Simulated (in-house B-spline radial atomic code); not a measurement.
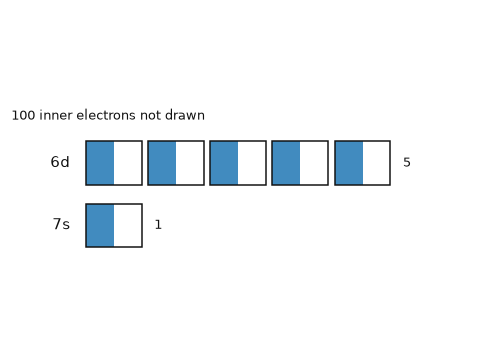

The outer shells as the input fills them: a box for each of the 2l + 1 orbitals, shaded by the share of the shell that is filled, with the electron count at the right.

# Run report: Hs²⁺, RPA and GW calculation

System: Hs²⁺, configuration [Rn] 5f14 6d5 7s1.
Method: RPA, second-order and SOSEX correlation energies and G0W0 (contour deformation) on a scalar-relativistic (spin-free one-electron X2C) mean field, all electrons, B-spline basis (in-house B-spline radial atomic code).

Input file:
```
Z = 108
electrons = 106.0
configuration = [Rn] 5f14 6d5 7s1
hamiltonian = x2c
method = hse06
lmax = 9
rms_radius = 5.966643181944908
spin_polarised = True
box_radius = 17.55
intervals = 68
```

The run was one of a batch that the task file lists, launched with:
```bash
python <driver script> task.json out
```

The program writes its results to a structured record and prints no log; tables and figures of this report are taken from that record.

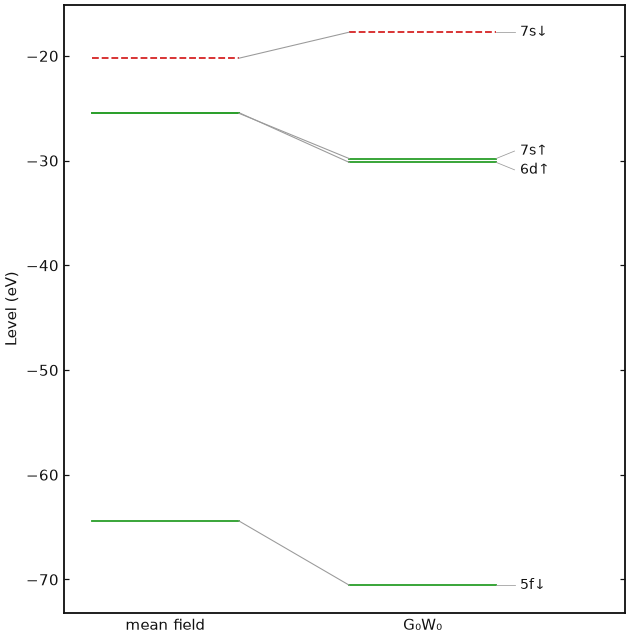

Mean-field and G₀W₀ levels (solid occupied, dashed empty) for Hs²⁺ ([Rn] 5f¹⁴ 6d⁵ 7s). All-electron spherical atom, scalar X2C, HSE06 start, no spin-orbit coupling, Breit or QED terms; computed with a B-spline radial code. The quasi-particle equation is solved at full frequency; levels of low quasi-particle weight Z are left out. Σ columns are in eV, and Σc holds an estimate for the angular momenta beyond the basis. G₀W₀ moves the highest occupied level, 6d↑, from −25.42 to −30.17 eV (renormalisation factor Z = 0.93). The empty level 7s↓ goes from −20.22 to −17.74 eV.

| Level | Mean field (eV) | Σx − vxc (eV) | Σc (eV) | Z | G₀W₀ (eV) |
| --- | --- | --- | --- | --- | --- |
| 7s↓ | −20.22 | 5.40 | −2.91 | 0.95 | −17.74 |
| 7s↑ | −25.48 | −3.02 | −1.30 | 0.95 | −29.80 |
| 6d↑ | −25.42 | −4.51 | −0.24 | 0.93 | −30.17 |
| 5f↓ | −64.41 | −10.05 | 3.92 | 0.86 | −70.54 |

Key numbers:

- outcome: converged
- mean-field total energy: −42612.71245 hartree
- total energy with exact exchange alone: −42600.32375 hartree
- exact exchange energy: −652.24148 hartree
- RPA correlation, extrapolated in the angular momentum of the empty orbitals: −10.16144 hartree
- RPA correlation, as summed: −9.82093 hartree
- direct second-order term: −11.51763 hartree
- second-order exchange term: 2.79237 hartree
- SOSEX term: 2.64330 hartree
- hardware: 1 CPU thread, shared host
- wall time: 14 s

Remarks:

Caveats: spin-orbit coupling, Breit and QED terms are absent.
